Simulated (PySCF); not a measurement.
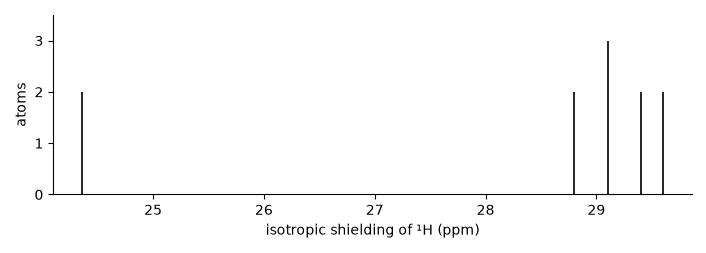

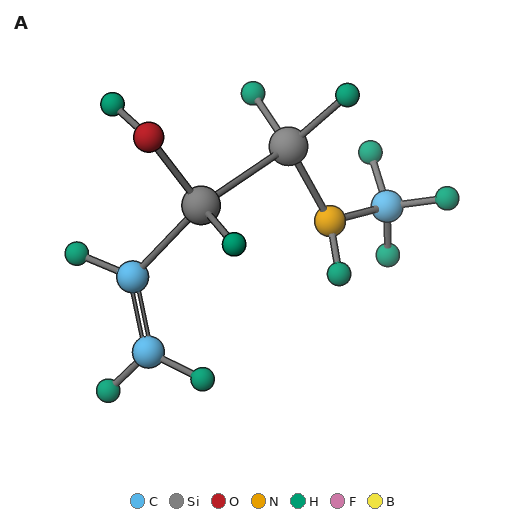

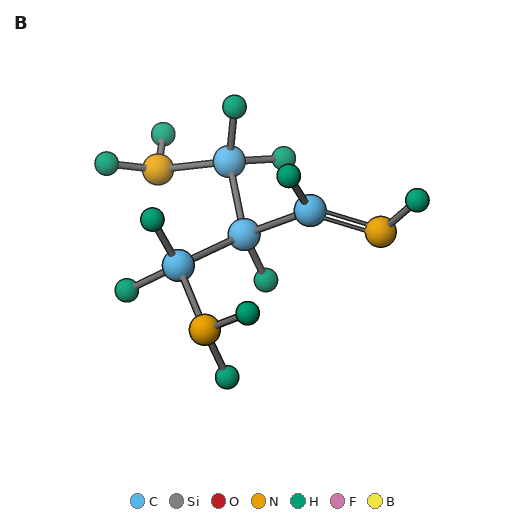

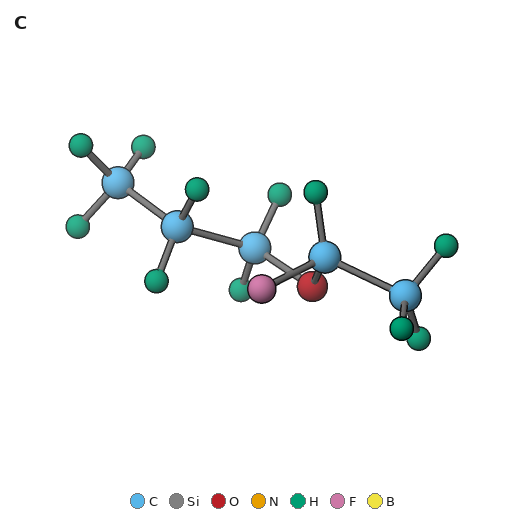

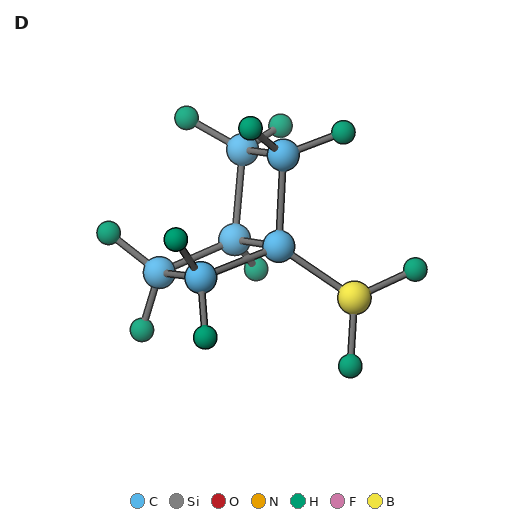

The sticks are computed shieldings of one of the molecules, for one fixed geometry (GFN2-xTB) with near-equal lines merged to their mean. Low shielding means a high chemical shift. Method: GIAO PBE0/pcSseg-1 NMR shielding, non-relativistic, gas phase (PySCF 2.14.0).

**Which molecule gives this pattern?**

D, `B[C@]12CC[C@H]1CC2`. Its 11 H atoms give lines at 24.36 (2 atoms), 28.80 (2 atoms), 29.10 (3 atoms), 29.40 (2 atoms), 29.60 (2 atoms) ppm.

The geometry is semi-empirical. Around B, Si such bond lengths and angles can be off by a tenth of an ångström or more and by several degrees, and values that hang on the shape move with them.

Timing: 4 timed runs behind this (PBE0/pcSseg-1 NMR shielding; inputs of 18 atoms) took 17 to 33 s of wall time each, on one thread of various Arm Neoverse and Intel Xeon processors. The hosts were shared with other jobs.
